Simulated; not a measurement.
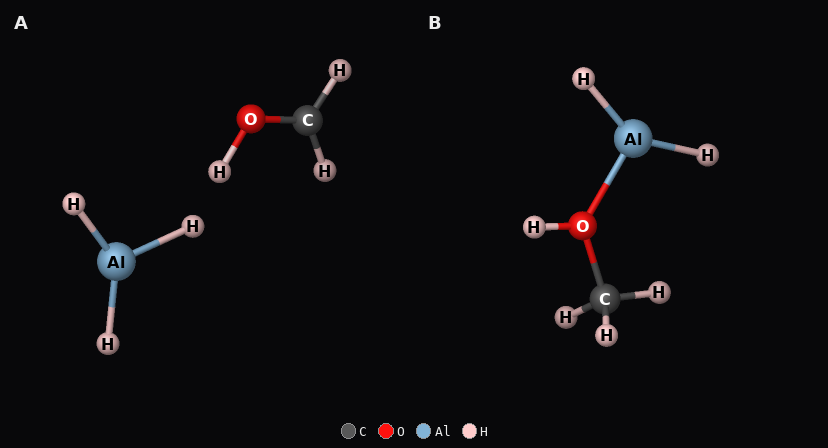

2 stationary structures of one formula. The species has charge +1 and is a spin singlet. Geometries: PBE0-D4/def2-TZVP. Electronic energies: RHF-CCSD(T) (frozen core)/def2-TZVPP, without zero-point energy. No frequency run is at hand to confirm each as a minimum. Each is one conformer, not always the lowest.

### Which is lowest in energy, and by how much?

B is lowest; A lies 272.8 kJ/mol above it.

Give E(B) − E(A) in kJ/mol at these levels too: PBE0-D4/def2-TZVPP; ωB97M-V/def2-TZVPP; B3LYP-D4/def2-TZVPP; RHF-CCSD(T) (frozen core)/def2-TZVPP; r2SCAN-D4/def2-TZVPP; PBE-D4/def2-TZVPP; PBE0-D4/def2-TZVP.

```
                               level  E(B) − E(A) (kJ/mol)
                  PBE0-D4/def2-TZVPP                −267.7
                  ωB97M-V/def2-TZVPP                −273.7
                 B3LYP-D4/def2-TZVPP                −258.6
RHF-CCSD(T) (frozen core)/def2-TZVPP                −272.8
                r2SCAN-D4/def2-TZVPP                −263.3
                   PBE-D4/def2-TZVPP                −245.3
                   PBE0-D4/def2-TZVP                −266.0
```

Cost: 14 timed runs behind this (inputs of 9 atoms) took 1.9 to 90 s of wall time each (median 4.3 s), on 2 threads of Arm Neoverse V1. For example: PBE-D4/def2-TZVPP (2 runs), 1.9 s each; PBE0-D4/def2-TZVP (2 runs), 19 to 90 s each. Each time covers all that its run computed. The hosts were shared, and the program was a development build.
